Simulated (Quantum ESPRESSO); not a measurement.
# Band structure of puckered PbS, 1 layer

Puckered PbS, 1 layer, with a = 4.244 Å in the plane. The plot shows bands taken from a PBE calculation by Quantum ESPRESSO. Dots are the computed points. Zero is the top of the valence band.

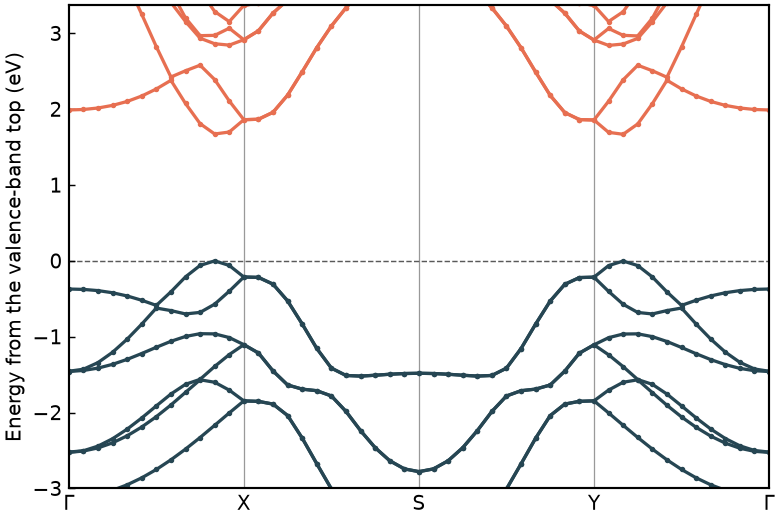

Along this path the valence-band top lies between X and Γ (about 17 % of the way from X) and the conduction-band bottom between Y and Γ (about 17 % of the way from Y). The gap is 1.67 eV, only 2 meV less than the smallest vertical one. Another maximum, between Y and Γ (about 17 % of the way from Y), lies only 2 meV lower. Another minimum, between X and Γ (about 17 % of the way from X), lies only 4 meV higher. Gaps from PBE tend to fall short of measured ones, often by a third or more. Spin–orbit coupling is left out.

Measured cost of this study's runs, whether or not they are used above (Quantum ESPRESSO's pw.x, PBE, PbS, 4 atoms, cutoff 40 Ry), all on 4 MPI ranks of Arm Neoverse V2, shared host:

| run | k-mesh | wall time |
| --- | --- | --- |
| SCF | 8×8×1 | 51 s |
| bands at fixed density | – | 1.8 min |

Each time is that of one step. Some steps read the files of earlier runs, which need not all be listed here.

[This study's Quantum ESPRESSO runs used version 7.5.]
